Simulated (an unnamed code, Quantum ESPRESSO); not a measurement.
# Ru(0001) under a row of overlayers, part 3 of 9

Which overlayers raise and which lower the work function of Ru(0001), and does electronegativity predict it?

Quantum ESPRESSO 7.5; plane-wave DFT, PBE, GBRV ultrasoft pseudopotentials; geometry by the unnamed code with PAW datasets.

So far. Step 3 (Self-consistent run, clean face): The run needed 25 iterations to bring the estimated error under 1e-07 Ry; the largest force on any atom, held or free, is 0.49 eV/Å. Step 3 (Self-consistent run, clean face): Inside the slab this potential holds the local part of the pseudopotentials, which can be repulsive at the nuclei; only its value in the vacuum has a meaning of its own.

## (4) Projections on atomic orbitals, clean face

Projections on atomic orbitals tell which layers and orbitals hold the states near the zero of energy.

clean.pdos.in

```
&projwfc
  prefix = 'clean.esm'
  outdir = './out'
  filpdos = 'clean.pdos'
  Emin = -13.086
  Emax = -1.086
  DeltaE = 0.1
  ngauss = 0
  degauss = 0.01
/
```

Command:

```sh
OMP_NUM_THREADS=1 mpirun -n 4 projwfc.x -in clean.pdos.in > clean.pdos.out
```

Numbers of over 12 decimals in the logs are rounded to 6 here.

What it wrote:

```text
[banner, memory and clock lines left out]
Program PROJWFC v.7.5 starts

          URL

     ./out/clean.esm.save/

     IMPORTANT: XC functional enforced from input :
     Exchange-correlation= PBE
                           (   1   4   3   4   0   0   0)
     Any further DFT definition will be discarded
     Please, verify this is what you really want

     negative rho (up, down):  3.154E-01 0.000E+00

     Gaussian broadening (read from input): ngauss,degauss=   0    0.010000

     Calling projwave ....
     one sub-group per band group will be used

     linear algebra parallelized on   4 procs

  Problem Sizes
  natomwfc =           52
  nx       =           26
  nbnd     =           38
  nkstot   =           19
  npwx     =         1060
  nkb      =           72

     Atomic states used for projection
     (read from pseudopotential files):

     state #   1: atom   1 (Ru ), wfc  1 (l=0 m= 1)
     state #   2: atom   1 (Ru ), wfc  2 (l=1 m= 1)
     state #   3: atom   1 (Ru ), wfc  2 (l=1 m= 2)
     state #   4: atom   1 (Ru ), wfc  2 (l=1 m= 3)
     state #   5: atom   1 (Ru ), wfc  3 (l=2 m= 1)
     state #   6: atom   1 (Ru ), wfc  3 (l=2 m= 2)
     state #   7: atom   1 (Ru ), wfc  3 (l=2 m= 3)
     state #   8: atom   1 (Ru ), wfc  3 (l=2 m= 4)
     state #   9: atom   1 (Ru ), wfc  3 (l=2 m= 5)
     state #  10: atom   1 (Ru ), wfc  4 (l=0 m= 1)
     state #  11: atom   1 (Ru ), wfc  5 (l=1 m= 1)
     state #  12: atom   1 (Ru ), wfc  5 (l=1 m= 2)
     state #  13: atom   1 (Ru ), wfc  5 (l=1 m= 3)
     state #  14: atom   2 (Ru ), wfc  1 (l=0 m= 1)
     state #  15: atom   2 (Ru ), wfc  2 (l=1 m= 1)
     state #  16: atom   2 (Ru ), wfc  2 (l=1 m= 2)
     state #  17: atom   2 (Ru ), wfc  2 (l=1 m= 3)
     state #  18: atom   2 (Ru ), wfc  3 (l=2 m= 1)
     state #  19: atom   2 (Ru ), wfc  3 (l=2 m= 2)
     state #  20: atom   2 (Ru ), wfc  3 (l=2 m= 3)
     state #  21: atom   2 (Ru ), wfc  3 (l=2 m= 4)
     state #  22: atom   2 (Ru ), wfc  3 (l=2 m= 5)
     state #  23: atom   2 (Ru ), wfc  4 (l=0 m= 1)
     state #  24: atom   2 (Ru ), wfc  5 (l=1 m= 1)
     state #  25: atom   2 (Ru ), wfc  5 (l=1 m= 2)
     state #  26: atom   2 (Ru ), wfc  5 (l=1 m= 3)
     state #  27: atom   3 (Ru ), wfc  1 (l=0 m= 1)
     state #  28: atom   3 (Ru ), wfc  2 (l=1 m= 1)
     state #  29: atom   3 (Ru ), wfc  2 (l=1 m= 2)
     state #  30: atom   3 (Ru ), wfc  2 (l=1 m= 3)
     state #  31: atom   3 (Ru ), wfc  3 (l=2 m= 1)
     state #  32: atom   3 (Ru ), wfc  3 (l=2 m= 2)
     state #  33: atom   3 (Ru ), wfc  3 (l=2 m= 3)
     state #  34: atom   3 (Ru ), wfc  3 (l=2 m= 4)
     state #  35: atom   3 (Ru ), wfc  3 (l=2 m= 5)
     state #  36: atom   3 (Ru ), wfc  4 (l=0 m= 1)
     state #  37: atom   3 (Ru ), wfc  5 (l=1 m= 1)
     state #  38: atom   3 (Ru ), wfc  5 (l=1 m= 2)
     state #  39: atom   3 (Ru ), wfc  5 (l=1 m= 3)
     state #  40: atom   4 (Ru ), wfc  1 (l=0 m= 1)
     state #  41: atom   4 (Ru ), wfc  2 (l=1 m= 1)
     state #  42: atom   4 (Ru ), wfc  2 (l=1 m= 2)
     state #  43: atom   4 (Ru ), wfc  2 (l=1 m= 3)
     state #  44: atom   4 (Ru ), wfc  3 (l=2 m= 1)
     state #  45: atom   4 (Ru ), wfc  3 (l=2 m= 2)
     state #  46: atom   4 (Ru ), wfc  3 (l=2 m= 3)
     state #  47: atom   4 (Ru ), wfc  3 (l=2 m= 4)
     state #  48: atom   4 (Ru ), wfc  3 (l=2 m= 5)
     state #  49: atom   4 (Ru ), wfc  4 (l=0 m= 1)
     state #  50: atom   4 (Ru ), wfc  5 (l=1 m= 1)
     state #  51: atom   4 (Ru ), wfc  5 (l=1 m= 2)
     state #  52: atom   4 (Ru ), wfc  5 (l=1 m= 3)

[... projections of each state ...]
Lowdin Charges:

     Atom #   1: total charge =  15.9681, s =  2.3630,
     Atom #   1: total charge =  15.9681, p =  6.9116, pz=  2.2386, px=  2.3365, py=  2.3365,
     Atom #   1: total charge =  15.9681, d =  6.6935, dz2=  1.2751, dxz=  1.3880, dyz=  1.3880, dx2-y2=  1.3212, dxy=  1.3212,
     Atom #   2: total charge =  15.9885, s =  2.3084,
     Atom #   2: total charge =  15.9885, p =  7.0565, pz=  2.3595, px=  2.3485, py=  2.3485,
     Atom #   2: total charge =  15.9885, d =  6.6235, dz2=  1.3326, dxz=  1.3103, dyz=  1.3103, dx2-y2=  1.3352, dxy=  1.3352,
     Atom #   3: total charge =  15.9872, s =  2.3057,
     Atom #   3: total charge =  15.9872, p =  7.0589, pz=  2.3620, px=  2.3485, py=  2.3485,
     Atom #   3: total charge =  15.9872, d =  6.6226, dz2=  1.3349, dxz=  1.3079, dyz=  1.3079, dx2-y2=  1.3360, dxy=  1.3360,
     Atom #   4: total charge =  15.9683, s =  2.3592,
     Atom #   4: total charge =  15.9683, p =  6.9128, pz=  2.2387, px=  2.3371, py=  2.3371,
     Atom #   4: total charge =  15.9683, d =  6.6963, dz2=  1.2759, dxz=  1.3869, dyz=  1.3869, dx2-y2=  1.3233, dxy=  1.3233,
     Spilling Parameter:   0.0014

Note: The following floating-point exceptions are signalling: IEEE_DIVIDE_BY_ZERO IEEE_UNDERFLOW_FLAG
Note: The following floating-point exceptions are signalling: IEEE_DIVIDE_BY_ZERO IEEE_UNDERFLOW_FLAG
Note: The following floating-point exceptions are signalling: IEEE_DIVIDE_BY_ZERO IEEE_UNDERFLOW_FLAG
Note: The following floating-point exceptions are signalling: IEEE_DIVIDE_BY_ZERO IEEE_UNDERFLOW_FLAG
```

This step gave:

```
spilling of the projection : 0.0014
```

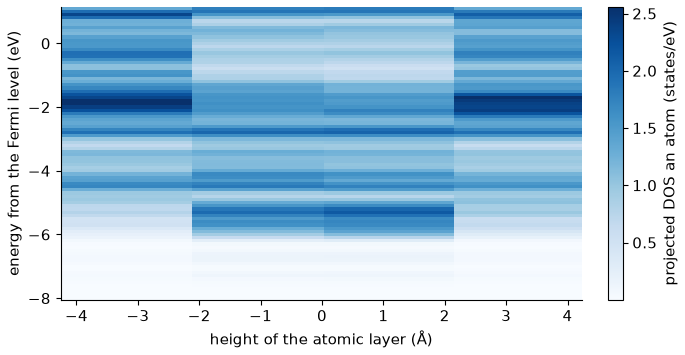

Projected DOS an atom over height of the atomic layer and energy from the Fermi level. Columns are the atomic layers from the bottom up.

The atomic orbitals miss 0.1 % of the occupied states; for empty states the projections can miss much more.

## (5) Relaxation with the unnamed code, Si overlayer

Level of this step: plane-wave DFT, PBE, unnamed-code PAW (unnamed code).

System of this step: Ru(0001), 4 layers, one monolayer of Si on fcc sites. The cell holds 5 atoms: 4 Ru and 1 Si. Its edges and angles: a = 2.700 Å, b = 2.700 Å, c = 25.415 Å, α = 90.0°, β = 90.0°, γ = 60.0°. It derives from Ru. Vacuum lies along c.

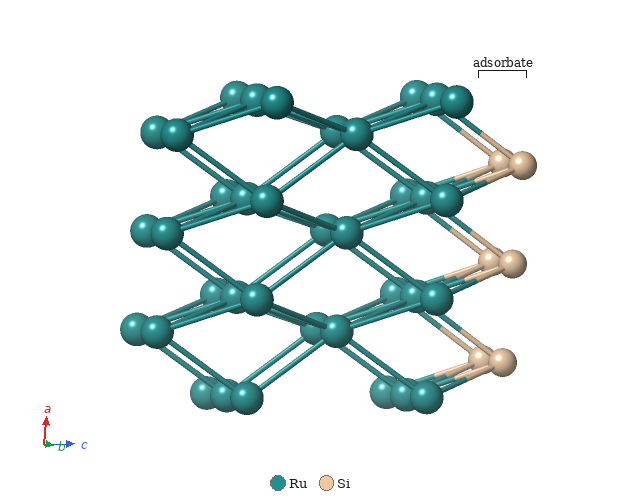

The cell of this step (ruthenium teal, silicon light orange). Bonds to atoms that aren't drawn are left out. 3×2×1 cells are drawn. Some periodic images of atoms are drawn too.

input.yaml

```yaml
crystal:
  lattice:
    - [2.7, 0.0, 0.0]
    - [1.35, 2.3382685902, 0.0]
    - [0.0, 0.0, 25.4152]
  atoms:
    - { symbol: Ru, position: [0.6666666667, 0.6666666667, 0.3265762221] }
    - { symbol: Ru, position: [0.0, 0.0, 0.4107148478] }
    - { symbol: Ru, position: [0.6666666667, 0.6666666667, 0.4948534735] }
    - { symbol: Ru, position: [0.0, 0.0, 0.5789920992] }
    - { symbol: Si, position: [0.3333333333, 0.3333333333, 0.6593871858] }
kpoints:
  mp_grid: { grid: [12, 12, 1] }
hamiltonian:
  xc: pbe
scf:
  occupations: { method: fermi_dirac, width: 0.1 }
  convergence: { dr2_threshold: 1.0e-08 }
efield:
  axis: 3
  dipole_correction: true
  ramp_position: 0.97
  ramp_width: 0.04
relax:
  f_tol: 0.01
  constraints: [{ sites: [0, 1] }]
output:
  write_potential: true
  write_density: true
  volumetric_format: npy
```

Command:

```sh
dft run input.yaml --threads 4 --pin off --max-ram 8192MiB --backend cpu --events-out ev --progress --plain --runs-dir out
```

What it wrote:

```text
[...]
Crystal: 5 atoms, lattice volume = 160.454 Å³
Basis set: ecut = 420 eV, 3199 PW (Γ), exchange–correlation on 40×40×360 points (8 copies of the dense FFT grid, shifted against one another)
Bands: 41, of which v1, the nominal top of the filled ones, is band 34 counted from 1 (33 counted from 0)
Symmetry: 6 space group operations
[...]
F+E_penalty+E_count = -24149.20000042 eV   max|allowed force component| = 8.289e-3 eV/Å
  atoms:
    - { symbol: Ru, position: [0.666667, 0.666667, 0.3265762221] }
    - { symbol: Ru, position: [-1.850371707762447e-17, -1.8503717077624474e-17, 0.4107148478] }
    - { symbol: Ru, position: [0.666667, 0.666667, 0.494261] }
[...]
- { symbol: Si, position: [0.333333, 0.333333, 0.660057] }
[key lines of the parts left out:]
SCF converged after 6 iterations
Free energy (F): -24149.200000 eV
Fermi energy:    6.047689 eV
Dipole field:    D = 0.001616 V/Å  (p = 0.001433 e·Å, saw-weighted, corrected)
Work function:   Φ+ = 5.0205 eV   Φ− = 5.0616 eV
```

It took 11 s on 4 threads; peak memory 0.42 GiB.

Step by step:

| step | energy less that of the first step (eV) | largest force component (eV/Å) |
| --- | --- | --- |
| 1 | 0.0000 | 0.4175 |
| 2 | -0.0070 | 0.1223 |
| 3 | -0.0085 | 0.0321 |
| 4 | -0.0085 | 0.0083 |

The atoms that moved most (Å):

| atom | dx | dy | dz | length |
| --- | --- | --- | --- | --- |
| Ru4 | 0.000 | 0.000 | 0.031 | 0.031 |
| Si5 | 0.000 | 0.000 | 0.017 | 0.017 |
| Ru3 | 0.000 | 0.000 | -0.015 | 0.015 |

Final coordinates:

```xyz
5
Lattice="2.7000 0.0000 0.0000 1.3500 2.3383 0.0000 0.0000 0.0000 25.4152" Properties=species:S:1:pos:R:3
Ru    2.7000    1.5588    8.3000
Ru    0.0000    0.0000   10.4384
Ru    2.7000    1.5588   12.5617
Ru    0.0000    0.0000   14.7466
Si    1.3500    0.7794   16.7755
```

The relaxation lowers the energy by 2 meV an atom. Held were the atoms numbered 1 and 2; the forces quoted are those on the free ones.

Read from the output:

```
free energy                     : -24149.2000 eV
energy at zero smearing         : -24149.1348 eV
smearing term TS                : 0.1305 eV
Fermi energy                    : 6.048 eV
work function of the upper face : 5.021 eV
work function of the lower face : 5.062 eV
dipole along the normal         : 0.001433 e·Å
```

(Continued in part 4 of 9.)

[Logs are printed without paths, hosts, clocks, repeated set-up lines and the standing remarks that a program may print on its own settings, such as how far it seeks lower states.]

[Hosts, paths, dates, database ids (printed as entryN), source tags and the programs' standing remarks are cut or masked in the printed files.]

[Maps of the electrostatic potential energy from the unnamed code leave out the sawtooth potential of an applied field or a dipole correction, so their vacuum need not be flat; planar profiles and work functions include it.]
